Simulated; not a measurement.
# Nb5N: what a guessed cell relaxes into

Aim: relax a trial structure of Nb5N and see where it ends.

Method: DFT PBE, scalar-relativistic, plane waves, PAW.

1 further run of the same task is left out (set aside as unsound or not needed). Runs told in other sessions of the task aren't counted.

### Step 1. The system as given

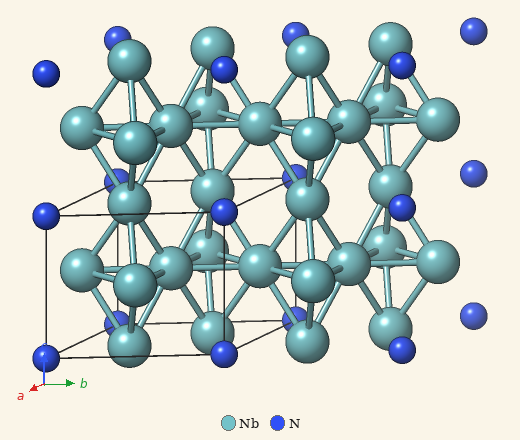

The starting structure, seen slightly off an axis (niobium teal, nitrogen blue). 1×2×2 cells are drawn. Atoms on the faces are drawn again on the opposite ones.

Structure file:

```xyz
6
Lattice="5.2352 0.0000 0.0000 -2.6176 4.5338 0.0000 0.0000 0.0000 4.2531" Properties=species:S:1:pos:R:3 pbc="T T T"
Nb    0.0000    3.0225    0.0000
Nb    2.6176    1.5113    0.0000
Nb    2.6176    0.0000    2.1266
Nb    1.3088    2.2669    2.1266
Nb   -1.3088    2.2669    2.1266
N     0.0000    0.0000    0.0000
```

Recipe of the guess: species swapped into a database cell of YNi5 (P6/mmm, No. 191), with N on the Y sites and Nb on the Ni sites. The dimensions are guesses.

### Step 2. The guess as it stands, on a coarse mesh

input.yaml

```yaml
crystal:
  lattice:
    - [5.23518577, 0.0, 0.0]
    - [-2.61759289, 4.53380387, 0.0]
    - [0.0, 0.0, 4.25312027]
  atoms:
    - { symbol: Nb, position: [0.33333333, 0.66666667, 0.0] }
    - { symbol: Nb, position: [0.66666667, 0.33333333, 0.0] }
    - { symbol: Nb, position: [0.5, 0.0, 0.5] }
    - { symbol: Nb, position: [0.5, 0.5, 0.5] }
    - { symbol: Nb, position: [0.0, 0.5, 0.5] }
    - { symbol: "N", position: [0.0, 0.0, 0.0] }
basis:
  ecutwfc: 420
kpoints:
  mp_grid: { grid: [6, 6, 4] }
hamiltonian:
  xc: pbe
scf:
  occupations: { method: gaussian, width: 0.1 }
  lower_state_search: "off"
output:
  forces: true
  stress: true
  eigenvalues: true
```

Run with:

```bash
$ dft run input.yaml --threads 1 --pin off --max-ram 2560MiB --backend cpu --events-out ev --progress --plain --runs-dir out
```

Output (excerpt; [...] marks lines left out):

```text
Warning: RAYON_NUM_THREADS=1 ignored (pool sized by the plan → 1); use --threads N
[...]
Pseudopotentials: kind: paw
Pseudopotential: Nb, paw, valence charge 13, recommended cutoff 420 eV (normal), Nb.paw
Pseudopotential: N, paw, valence charge 5, recommended cutoff 420 eV (normal), N.paw
Functional definition: PBE
[...]
Crystal: 6 atoms, lattice volume = 100.949 Å³
Basis set: ecut = 420 eV, 1989 PW (Γ), exchange–correlation on 72×72×60 points (8 copies of the dense FFT grid, shifted against one another)
Bands: 42, of which v1, the nominal top of the filled ones, is band 35 counted from 1 (34 counted from 0)
Symmetry: 24 space group operations
Space group: P6/mmm (ITA 191), of the structure as read, at distance tolerance 4.7e-5 Å
[...]
SCF converged after 8 iterations
Free energy (F): -23134.856241 eV
[...]
E sigma→0 (E₀):  -23134.832335 eV
Entropy (-TS):   -0.047811 eV (-7.968 meV/atom)
Fermi energy:    16.373552 eV
[...]
--- Forces (eV/Å), atoms counted from 1 ---
  atom   1  Nb     0.00000000     0.00000000     0.00000000
  atom   2  Nb    -0.00000000     0.00000000    -0.00000000
  atom   3  Nb    -0.00000000     0.00000000     0.00000000
  atom   4  Nb    -0.00000000     0.00000000     0.00000000
  atom   5  Nb     0.00000000     0.00000000    -0.00000000
  atom   6  N      0.00000000     0.00000000    -0.00000000
[...]
--- Stress (GPa, compression-positive) ---
       19.048966      -0.000000       0.000000
       -0.000000      19.048966       0.000000
        0.000000       0.000000      34.998577
  P = ⅓ Tr σ = 24.3655 GPa (243.655 kbar)
--- Band table (eV; the first three rows and the last of 21) ---
[...]
```

Run time: 5.1 s. Hardware: 1 thread of Arm Neoverse V1, shared host; peak memory 0.36 GiB.

From the probe: pressure 24.4 GPa, largest force 0.00 eV/Å, gap on this mesh none (metal). A cheap, loose relaxation comes first.

(Part 1 of 4 ends here.)
